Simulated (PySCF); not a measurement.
# Excited-state calculation, with input and output: C4H8S2

C4H8S2 (2-methyl-1,3-dithiolane), SMILES CC1SCCS1, computed with TDA BP86/6-31G*, vertical, gas phase, core orbitals frozen in the response (PySCF 2.14.0).

The geometry comes from this level: GFN2-xTB. It belongs to a series of runs on one base structure; here: BP86/6-31G*; 6 states, TDA; grid level 3; guess atom.

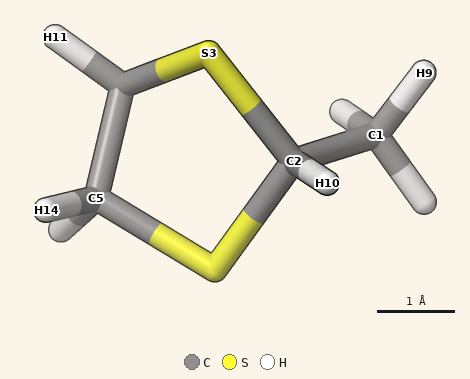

**Figure 1.** The structure as given in the input (stick view, seen at a tilt; atoms are numbered from 1 in the order of the input).

Input file
```
{"job": {"kind": "uv", "xc": "BP86", "basis": "6-31G*", "nstates": 6, "ntriplets": 0, "tda": true, "scf": {"guess": "atom"}, "grid": 3}, "charge": 0, "multiplicity": 1}
C      1.965957     0.040029     0.036309
C      0.888186    -0.343898     1.029703
S     -0.135489     1.077847     1.519983
C     -1.295706     0.856143     0.137598
C     -1.717016    -0.594840     0.151418
S     -0.222376    -1.635848     0.326955
H      1.527463     0.464086    -0.864468
H      2.539644    -0.841379    -0.242697
H      2.634370     0.774653     0.481033
H      1.322238    -0.751574     1.943321
H     -2.137562     1.525369     0.303979
H     -0.791261     1.123097    -0.791640
H     -2.210864    -0.887800    -0.773992
H     -2.368261    -0.806359     1.000357
```

The first line tells a small driver script what to run in PySCF; the rest is the geometry in Å.

Machine: 1 CPU thread, shared host.

Launched with:
```bash
OMP_NUM_THREADS=1 python <driver script> task.json out
```

The program's output
```
final grid: 172696 points
cycle   1  E = -953.2856193590  dE =  1.417e+00  |g| = 1.177e+00  |ddm| = 4.055e+00
cycle   2  E = -952.6473097857  dE =  6.383e-01  |g| = 1.873e+00  |ddm| = 3.082e+00
cycle   3  E = -953.6380936492  dE = -9.908e-01  |g| = 2.489e-01  |ddm| = 2.348e+00
cycle   4  E = -953.6541561961  dE = -1.606e-02  |g| = 8.375e-02  |ddm| = 4.711e-01
cycle   5  E = -953.6557350667  dE = -1.579e-03  |g| = 2.961e-02  |ddm| = 9.326e-02
cycle   6  E = -953.6559349330  dE = -1.999e-04  |g| = 1.169e-02  |ddm| = 5.042e-02
cycle   7  E = -953.6559748733  dE = -3.994e-05  |g| = 2.048e-03  |ddm| = 1.697e-02
cycle   8  E = -953.6559758833  dE = -1.010e-06  |g| = 6.704e-04  |ddm| = 3.897e-03
cycle   9  E = -953.6559759882  dE = -1.049e-07  |g| = 1.332e-04  |ddm| = 1.500e-03
cycle  10  E = -953.6559760135  dE = -2.529e-08  |g| = 2.408e-05  |ddm| = 2.581e-04
cycle  11  E = -953.6559760136  dE = -1.137e-10  |g| = 1.509e-05  |ddm| = 6.126e-05
converged SCF energy = -953.6559760136

Static polarisability (au): isotropic 72.579, principal 57.747 78.736 81.255

Singlet excitations
state   eV       nm        f      main configurations
  1   4.5680    271.4   0.00353   H->L 0.97
  2   4.7811    259.3   0.00564   H-1->L 0.97
  3   5.8498    211.9   0.00191   H->L+1 0.94
  4   5.9927    206.9   0.00785   H-1->L+1 0.97
  5   6.3957    193.9   0.00200   H-1->L+2 0.93
  6   6.5376    189.6   0.00067   H->L+3 0.97
```

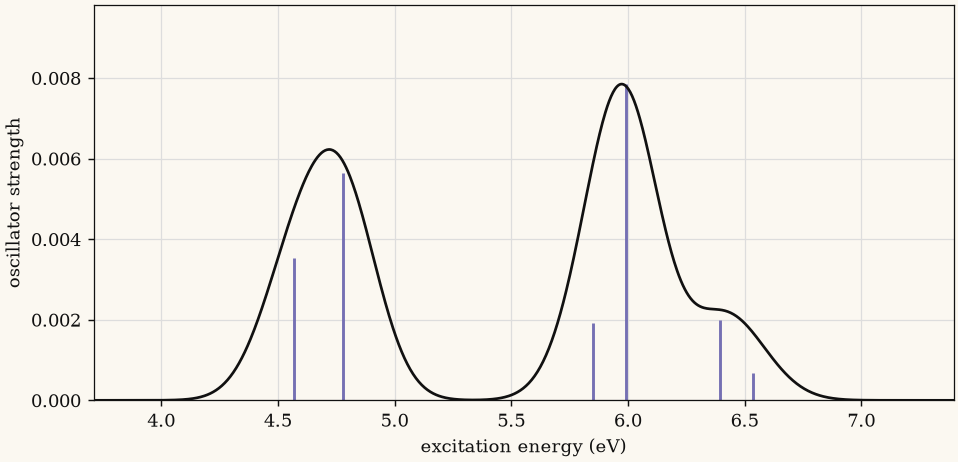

**Figure 2.** Computed excitations as sticks (degenerate states added up, dark ones marked on the axis), with a Gaussian envelope of 0.35 eV full width at half maximum, scaled to the tallest. Of the 6 states the lowest lies at 4.57 eV (f = 0.004); the strongest line is at 5.99 eV, or 207 nm (f = 0.008).

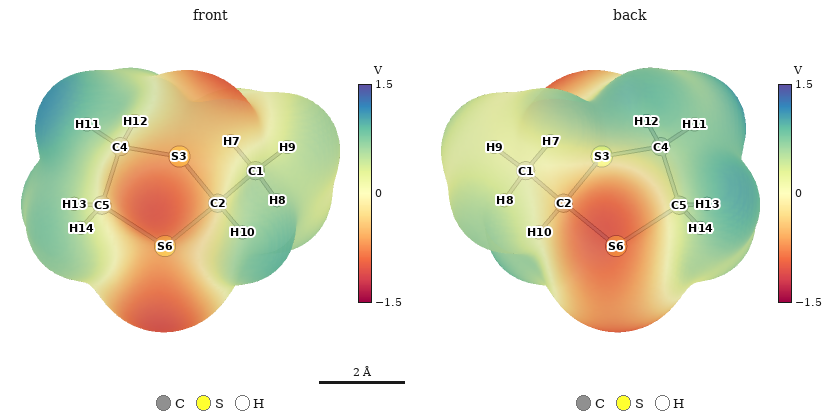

**Figure 3.** The molecular electrostatic potential painted on the density surface at 0.002 e/bohr³, seen face on and from behind; the colour scale runs from red (negative) to blue (positive). A positive charge is drawn to the negative regions and a negative charge to the positive ones.

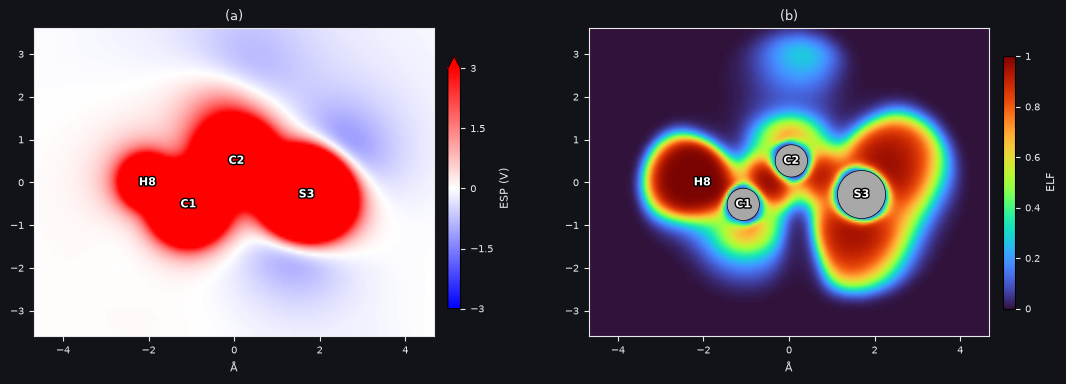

**Figure 4.** (a) molecular electrostatic potential; (b) ELF on the plane of atoms C1, C2 and S3. Grey discs, where drawn, cover atomic cores. The section cuts through C, S and H sites. C–C (1.52 Å): the ELF peaks at about 0.95 between the atoms, as expected for localised, shared-pair bonding. C–S (1.82 Å): the ELF peaks at about 0.90 between the atoms, as expected for localised, shared-pair bonding. C–H (1.09 Å): the ELF climbs to about 1 towards the hydrogen, as it does in any bond to H (a covalent bond by its length).

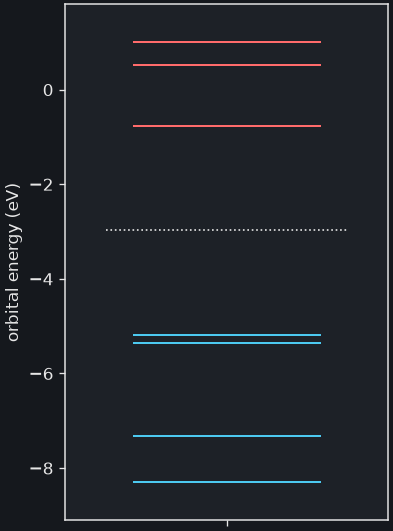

**Figure 5.** Orbital energies near the frontier; the dotted line parts filled from empty levels, and levels within 0.02 eV of each other stand side by side. Highest filled −5.18 eV, lowest empty −0.76 eV, 4.42 eV apart.

Key numbers

| quantity | value |
| --- | --- |
| outcome | converged |
| total energy | −953.655976 hartree |
| HOMO | −5.18 eV |
| LUMO | −0.76 eV |
| dipole moment | 1.33 D |
| mean polarisability | 72.58 a.u. |
| lowest excitation | 4.57 eV |
| wall time | 20 s |
| peak memory | 0.47 GiB |

Settings chosen away from the usual ones: BP86/6-31G*; 6 states, TDA; grid level 3; guess atom.

Hardware used: one thread of Arm Neoverse V2. The machine was shared with other jobs.
